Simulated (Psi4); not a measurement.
Run report: C2F2N2Si, single-point calculation

C2F2N2Si, computed with B3LYP/def2-TZVPP, RKS, dispersion D4 (Psi4 1.11).

The geometry was optimised with PBE0/def2-TZVP.

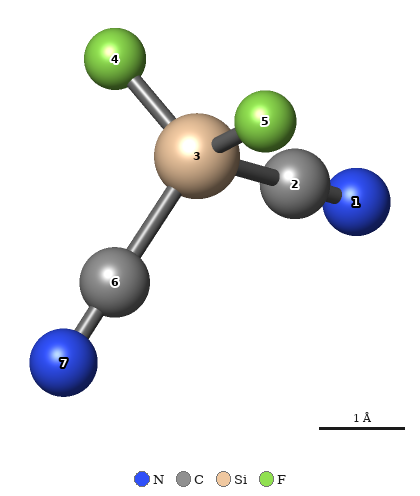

*The input geometry (ball-and-stick view, seen at a tilt; atoms are numbered from 1 in the order of the input).*

Key numbers:

```json
{"quantity": "outcome", "value": "converged"}
{"quantity": "total energy", "value": "−675.212581 hartree"}
{"quantity": "dispersion energy", "value": "−0.011057 hartree"}
{"quantity": "basis functions", "value": "228"}
{"quantity": "HOMO", "value": "−10.75 eV"}
{"quantity": "LUMO", "value": "−2.66 eV"}
{"quantity": "dipole moment", "value": "1.75 D"}
{"quantity": "hardware", "value": "2 threads of Intel Xeon @ 2.50GHz (Skylake/Cascade Lake), 96 GiB of memory available, shared host"}
{"quantity": "wall time", "value": "20 s (CPU time 56 s)"}
{"quantity": "peak memory", "value": "2.1 GiB"}
```

Input file (job.inp):
```
memory 5500 MB

molecule system {
  0 1
  N      1.11693207    -4.01224572     2.94537060
  C      0.55876367    -2.56199808     1.42471933
  Si    -0.32958713    -0.24523354    -0.96282302
  F     -3.17822265    -0.61345045    -1.65330627
  F      1.35847687    -0.62829992    -3.35672240
  C      0.13444834     2.94650444     0.24313783
  N      0.44392690     4.95338980     1.02017810
  units au
  symmetry c1
}

set globals {
  scf_type             df
  dft_radial_points    99
  dft_spherical_points 590
}

energy("b3lyp-d4/def2-TZVPP")
```

Command:
```bash
psi4 -i job.inp -o job.out -n 2
```

The program's output:
```
Psi4 1.11 release

   => Loading Basis Set <=

    Name: DEF2-TZVPP
    Role: ORBITAL
    Keyword: BASIS

   => B3LYP-D4(BJ,EEQ)ATM: Empirical Dispersion <=

        a1 =       0.408680
        a2 =       4.538071
       alp =      16.000000
        s6 =       1.000000
        s8 =       2.029294
        s9 =       1.000000
        ga =       3.000000
        gc =       2.000000
        wf =       6.000000

         ---------------------------------------------------------
                                   SCF
                              RKS Reference
                        2 Threads,   5245 MiB Core
         ---------------------------------------------------------

  ==> Geometry <==

    Molecular point group: c1
    Full point group: C1

    Geometry (in Bohr), charge = 0, multiplicity = 1:

       Center              X                  Y                   Z               Mass
    ------------   -----------------  -----------------  -----------------  -----------------
         N            1.232356250947    -3.904946337471     3.340143126032    14.003074004430
         C            0.674187850947    -2.454698697471     1.819491856032    12.000000000000
         SI          -0.214162949053    -0.137934157471    -0.568050493968    27.976926534650
         F           -3.062798469053    -0.506151067471    -1.258533743968    18.998403162730
         F            1.473901050947    -0.521000537471    -2.961949873968    18.998403162730
         C            0.249872520947     3.053803822529     0.637910356032    12.000000000000
         N            0.559351080947     5.060689182529     1.414950626032    14.003074004430

  Running in c1 symmetry.

  Rotational constants: A =      0.08975  B =      0.05981  C =      0.04890 [cm^-1]
  Rotational constants: A =   2690.53181  B =   1793.05681  C =   1465.90677 [MHz]
  Nuclear repulsion =  323.798370865416587

  Charge       = 0
  Multiplicity = 1
  Electrons    = 58
  Nalpha       = 29
  Nbeta        = 29

  ==> Algorithm <==

  SCF Algorithm Type is DF.
  DIIS enabled.
  MOM disabled.
  Fractional occupation disabled.
  Guess Type is SAD.
  Energy threshold   = 1.00e-06
  Density threshold  = 1.00e-06
  Integral threshold = 1.00e-12

  ==> Primary Basis <==

  Basis Set: DEF2-TZVPP
    Blend: DEF2-TZVPP
    Number of shells: 80
    Number of basis functions: 228
    Number of Cartesian functions: 264
    Spherical Harmonics?: true
    Max angular momentum: 3

  ==> DFT Potential <==

   => LibXC <=

    Version 7.1.2

   => Composite Functional: B3LYP-D4BJEEQATM <=

    B3LYP-d4bjeeqatm Hyb-GGA Exchange-Correlation Functional

    Deriv               =              1
    GGA                 =           TRUE
    Meta                =          FALSE

    Exchange Hybrid     =           TRUE
    MP2 Hybrid          =          FALSE

   => Exchange Functionals <=

    0.0800   Slater exchange
    0.7200         Becke 88

   => Exact (HF) Exchange <=

    0.2000               HF

   => Correlation Functionals <=

    0.1900   Vosko, Wilk & Nusair (VWN5_RPA)
    0.8100   Lee, Yang & Parr

   => LibXC Density Thresholds  <==

    XC_HYB_GGA_XC_B3LYP:  1.00E-15

   => Molecular Quadrature <=

    Radial Scheme          =       TREUTLER
    Pruning Scheme         =           NONE
    Nuclear Scheme         =       TREUTLER

    Blocking Scheme        =         OCTREE
    BS radius alpha        =              1
    Pruning alpha          =              1
    Radial Points          =             99
    Spherical Points       =            590
    Total Points           =         391390
    Total Blocks           =           2859
    Max Points             =            256
    Max Functions          =            209
    Weights Tolerance      =       1.00E-15

   => Loading Basis Set <=

    Name: (DEF2-TZVPP AUX)
    Role: JKFIT
    Keyword: DF_BASIS_SCF

  ==> Integral Setup <==

  DFHelper Memory: AOs need 0.222 GiB; user supplied 2.217 GiB.
  SCF_SUBTYPE=INCORE selected. In-core MEM_DF algorithm will be used.
  Using in-core AOs.

  ==> MemDFJK: Density-Fitted J/K Matrices <==

    J tasked:                   Yes
    K tasked:                   Yes
    wK tasked:                   No
    Memory [MiB]:              2270
    Algorithm:                 Core
    Schwarz Cutoff:           1E-12
    Mask sparsity (%):       8.2487
    Fitting Condition:        1E-10

   => Auxiliary Basis Set <=

  Basis Set: (DEF2-TZVPP AUX)
    Blend: DEF2-UNIVERSAL-JKFIT
    Number of shells: 188
    Number of basis functions: 586
    Number of Cartesian functions: 705
    Spherical Harmonics?: true
    Max angular momentum: 4

  Cached 100.0% of DFT collocation blocks in 1.624 [GiB].

  Minimum eigenvalue in the overlap matrix is 4.7930178160E-04.
  Reciprocal condition number of the overlap matrix is 8.0297997336E-05.
    Using symmetric orthogonalization.

  ==> Pre-Iterations <==

  SCF Guess: Superposition of Atomic Densities via on-the-fly atomic UHF (no occupation information).

   -------------------------
    Irrep   Nso     Nmo
   -------------------------
     A        228     228
   -------------------------
    Total     228     228
   -------------------------

  ==> Iterations <==

                           Total Energy        Delta E     RMS |[F,P]|

   @DF-RKS iter SAD:  -674.16231003237988   -6.74162e+02   0.00000e+00
   @DF-RKS iter   1:  -674.88281583415676   -7.20506e-01   4.08222e-03 ADIIS/DIIS
   @DF-RKS iter   2:  -674.36976648254665    5.13049e-01   6.16570e-03 ADIIS/DIIS
   @DF-RKS iter   3:  -675.08254835673142   -7.12782e-01   2.34050e-03 ADIIS/DIIS
   @DF-RKS iter   4:  -675.20844420320782   -1.25896e-01   4.90484e-04 ADIIS/DIIS
   @DF-RKS iter   5:  -675.21211754325896   -3.67334e-03   1.63121e-04 ADIIS/DIIS
   @DF-RKS iter   6:  -675.21253828359988   -4.20740e-04   4.58012e-05 DIIS
   @DF-RKS iter   7:  -675.21257995265398   -4.16691e-05   6.29279e-06 DIIS
   @DF-RKS iter   8:  -675.21258085632837   -9.03674e-07   6.21768e-07 DIIS
  Energy and wave function converged.

  ==> Post-Iterations <==

   Electrons on quadrature grid:
      Ntotal   =   57.9999987716 ; deviation = -1.228e-06

    Orbital Energies [Eh]
    ---------------------

    Doubly Occupied:

       1A    -66.269131     2A    -24.747526     3A    -24.747521
       4A    -14.378368     5A    -14.378360     6A    -10.242537
       7A    -10.242525     8A     -5.421811     9A     -3.781306
      10A     -3.780650    11A     -3.779729    12A     -1.276970
      13A     -1.258569    14A     -0.960027    15A     -0.958558
      16A     -0.688339    17A     -0.588384    18A     -0.577185
      19A     -0.567707    20A     -0.515504    21A     -0.506404
      22A     -0.495151    23A     -0.494124    24A     -0.420259
      25A     -0.409474    26A     -0.409014    27A     -0.405153
      28A     -0.399059    29A     -0.394948

    Virtual:

      30A     -0.097692    31A     -0.096615    32A     -0.028307
      33A     -0.025381    34A      0.034344    35A      0.037122
      36A      0.071257    37A      0.104789    38A      0.113681
      39A      0.131253    40A      0.179654    41A      0.197686
      42A      0.207877    43A      0.211731    44A      0.220278
      45A      0.241607    46A      0.242565    47A      0.292380
      48A      0.294759    49A      0.299578    50A      0.369183
      51A      0.373107    52A      0.373768    53A      0.377477
      54A      0.384140    55A      0.396958    56A      0.429753
      57A      0.437480    58A      0.465178    59A      0.480601
      60A      0.484862    61A      0.492964    62A      0.544716
      63A      0.604990    64A      0.606943    65A      0.638947
      66A      0.656517    67A      0.678675    68A      0.691680
      69A      0.716329    70A      0.724497    71A      0.726958
      72A      0.765951    73A      0.767604    74A      0.776239
      75A      0.889828    76A      0.917213    77A      0.938272
      78A      0.941770    79A      0.975505    80A      0.982752
      81A      0.984772    82A      0.987650    83A      1.005259
      84A      1.033322    85A      1.070563    86A      1.118235
      87A      1.127021    88A      1.179698    89A      1.201031
      90A      1.219028    91A      1.221134    92A      1.248572
      93A      1.264615    94A      1.308292    95A      1.322685
      96A      1.328521    97A      1.366671    98A      1.376529
      99A      1.394139   100A      1.442156   101A      1.468501
     102A      1.499936   103A      1.506936   104A      1.547007
     105A      1.588241   106A      1.626438   107A      1.650516
     108A      1.698434   109A      1.744745   110A      1.775069
     111A      1.832564   112A      1.928165   113A      1.932751
     114A      2.043004   115A      2.058516   116A      2.114524
     117A      2.158278   118A      2.162913   119A      2.241194
     120A      2.259132   121A      2.313712   122A      2.382567
     123A      2.393601   124A      2.414743   125A      2.462459
     126A      2.470073   127A      2.471096   128A      2.477237
     129A      2.522546   130A      2.576319   131A      2.606211
     132A      2.606823   133A      2.620106   134A      2.623739
     135A      2.665502   136A      2.786739   137A      2.854922
     138A      2.875111   139A      2.910683   140A      2.940878
     141A      2.948531   142A      2.974926   143A      2.997111
     144A      3.016927   145A      3.050131   146A      3.051747
     147A      3.052593   148A      3.167660   149A      3.193606
     150A      3.246396   151A      3.260026   152A      3.273068
     153A      3.324210   154A      3.347974   155A      3.369422
     156A      3.371282   157A      3.398305   158A      3.439538
     159A      3.497965   160A      3.601526   161A      3.713784
     162A      3.912425   163A      3.919602   164A      3.919915
     165A      3.921536   166A      3.948725   167A      3.995923
     168A      4.120622   169A      4.156663   170A      4.378152
     171A      4.380916   172A      4.445281   173A      4.449436
     174A      4.464789   175A      4.468544   176A      4.560170
     177A      4.561694   178A      4.576202   179A      4.576830
     180A      4.852801   181A      4.914652   182A      4.934029
     183A      4.969651   184A      5.054814   185A      5.077798
     186A      5.112008   187A      5.390881   188A      5.418351
     189A      5.484980   190A      5.533569   191A      5.588716
     192A      5.601189   193A      5.774195   194A      5.794076
     195A      6.330237   196A      6.446394   197A      6.776383
     198A      6.781911   199A      6.782710   200A      6.792798
     201A      6.799574   202A      6.815846   203A      6.821766
     204A      6.827974   205A      6.870597   206A      6.876187
     207A      6.908658   208A      6.992849   209A      6.997209
     210A      7.218824   211A      7.437419   212A      8.261857
     213A      8.268482   214A      8.272431   215A      8.326069
     216A      8.559830   217A      8.580987   218A      8.596957
     219A      8.631030   220A      8.761489   221A      8.996337
     222A     12.371851   223A     22.642742   224A     22.754339
     225A     31.915261   226A     31.996754   227A     56.900799
     228A     56.956185

    Final Occupation by Irrep:
              A
    DOCC [    29 ]
    NA   [    29 ]
    NB   [    29 ]

  @DF-RKS Final Energy:  -675.21258085632837

   => Energetics <=

    Nuclear Repulsion Energy =            323.7983708654165866
    One-Electron Energy =               -1573.2878208335341697
    Two-Electron Energy =                 628.0553384163192732
    DFT Exchange-Correlation Energy =     -53.7674127294812507
    Empirical Dispersion Energy =          -0.0110565750486335
    VV10 Nonlocal Energy =                  0.0000000000000000
    Total Energy =                       -675.2125808563283726

Computation Completed

Properties will be evaluated at   0.000000,   0.000000,   0.000000 [a0]

Properties computed using the SCF density matrix

 Multipole Moments:

 ------------------------------------------------------------------------------------
     Multipole            Electronic (a.u.)      Nuclear  (a.u.)        Total (a.u.)
 ------------------------------------------------------------------------------------

 L = 1.  Multiply by 2.5417464519 to convert [e a0] to [Debye]
 Dipole X            :         -1.0248140            0.7879555           -0.2368585
 Dipole Y            :         -0.6613197            0.5093880           -0.1519317
 Dipole Z            :         -2.7204111            2.0930101           -0.6274010
 Magnitude           :                                                    0.6876171

 ------------------------------------------------------------------------------------

	total time  =         17 seconds =       0.28 minutes

    Psi4 run time: 0:00:17.20
```

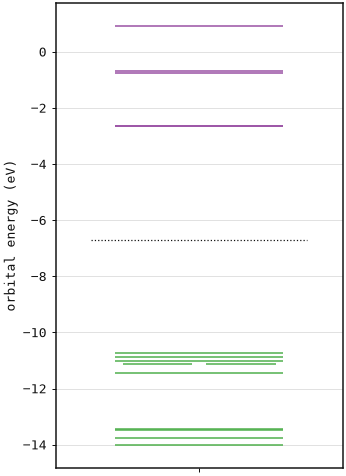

*Orbital energies near the frontier; the dotted line parts filled from empty levels, and levels within 0.02 eV of each other stand side by side.*

Highest filled −10.75 eV, lowest empty −2.66 eV, 8.09 eV apart.
